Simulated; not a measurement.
```sh
dft run in.yaml --threads 2 --pin off --events-out ev --progress --plain --max-ram 4352MiB
```

```yaml
crystal:
  periodic: [false, false, false]
  atoms:
    - {symbol: B, position_ang: [0.614243, 1.761266, -0.754777]}
    - {symbol: O, position_ang: [0.265328, 0.860422, 0.188838]}
    - {symbol: C, position_ang: [-0.126150, -0.413338, -0.113025]}
    - {symbol: Si, position_ang: [-0.578182, -1.591205, 1.055607]}
    - {symbol: H, position_ang: [0.938259, 2.842240, -0.364840]}
    - {symbol: H, position_ang: [0.585663, 1.448818, -1.913667]}
    - {symbol: H, position_ang: [-0.136679, -0.651428, -1.176766]}
    - {symbol: H, position_ang: [-0.585122, -1.332446, 2.507345]}
    - {symbol: H, position_ang: [-0.977359, -2.924328, 0.571287]}
basis:
  gaussian: {orbitals: def2-TZVPP}
hamiltonian: {xc: pbe, dispersion: d4}
```

Describe the molecule in this file.

It has 9 atoms: 1 carbon, 5 hydrogen, 1 boron, 1 oxygen and 1 silicon (CH₅BOSi). This geometry has Cs symmetry. All atoms lie on one plane. Coordination: 1 B trigonal planar; 1 O bent; 1 C trigonal planar; 1 Si trigonal planar.

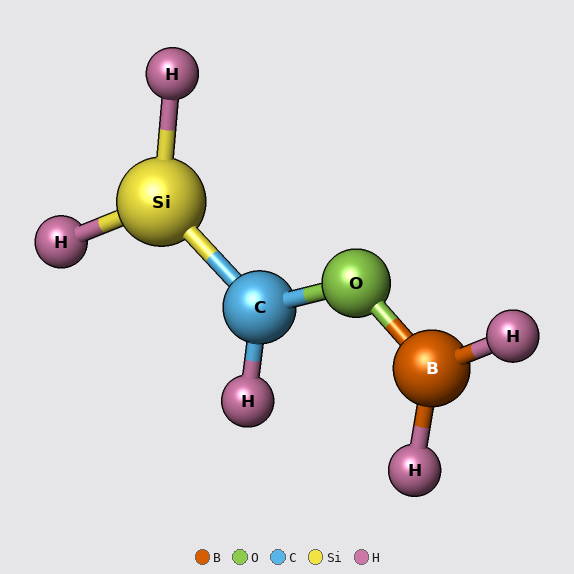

Run time: the PBE-D4/def2-TZVPP run behind this (9 atoms in its input) took 2.7 s (wall time) on 2 threads of Arm Neoverse V1. The host was shared with other jobs. The program was a development build.
